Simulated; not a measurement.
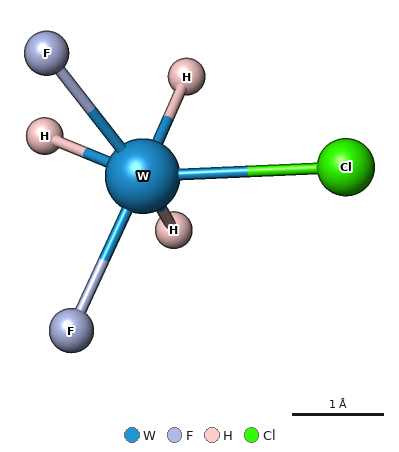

WH₃ClF₂, before the relaxation. The picture is a ball-and-stick view, seen face on.

The run was meant to prepare an end point of a later path (reaction) calculation, from a guessed geometry; whether the relaxed structure still is that end point isn't judged here.

The calculation used an electronic-structure code, RKS PBE/def2-SVP.

The input:
```yaml
crystal:
  periodic: [false, false, false]
  atoms:
    - { symbol: W, position_ang: [-0.140147, 0.281729, 0.379796] }
    - { symbol: F, position_ang: [0.605138, -0.151905, 2.03079] }
    - { symbol: H, position_ang: [1.442811, -0.254177, 0.066077] }
    - { symbol: F, position_ang: [0.306172, 2.010087, -0.225222] }
    - { symbol: Cl, position_ang: [-2.291137, -0.399094, -0.014723] }
    - { symbol: H, position_ang: [0.12213, -1.322913, -0.065307] }
    - { symbol: H, position_ang: [0.224633, -0.033727, -1.231911] }
basis:
  gaussian: { orbitals: def2-SVP }
hamiltonian:
  xc: pbe
relax:
  f_tol: 0.03
  max_steps: 50
output:
  orbitals: {}
```

Run as
```bash
dft run input.yaml --threads 2 --pin off --max-ram 3072MiB --backend cpu --events-out ev --progress --plain --runs-dir out
```

**What does the optimiser find from here?**

The atom that moves furthest after the best rigid fit is H3 (0.21 Å). By element the largest moves are H 0.21 Å, F 0.12 Å, Cl 0.07 Å, W 0.03 Å. Some distances before and after: W1–H3 1.700 → 1.679 Å, W1–F2 1.863 → 1.884 Å, W1–Cl5 2.290 → 2.286 Å. Bond angles that change, for instance: F2–W1–H3 73.6° → 83.5°, H3–W1–F4 90.5° → 83.7°, Cl5–W1–H7 89.0° → 83.0°. The energy falls by 1.64 kcal/mol in 4 accepted moves (5 points after the start). Largest force component: 0.8 eV/Å at the start, 0.0062 eV/Å at the end. The line search rejected the trial step at point 2 of the run, counted from 0. The run took 15 s on 2 threads of Arm Neoverse V1, on a shared host, peak memory 0.13 GiB.

Final geometry:

```xyz
7

W    -0.1252    0.2828    0.4002
F     0.5280   -0.2162    2.0955
H     1.4186   -0.1375   -0.1086
F     0.3702    1.9989   -0.1994
Cl   -2.2669   -0.3616   -0.0732
H     0.2143   -1.3261    0.0415
H     0.1305   -0.1102   -1.2164
```

The end point in the same view:

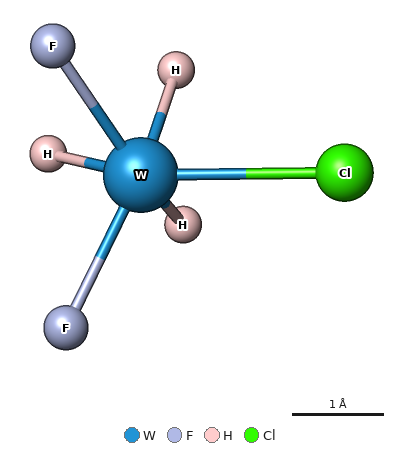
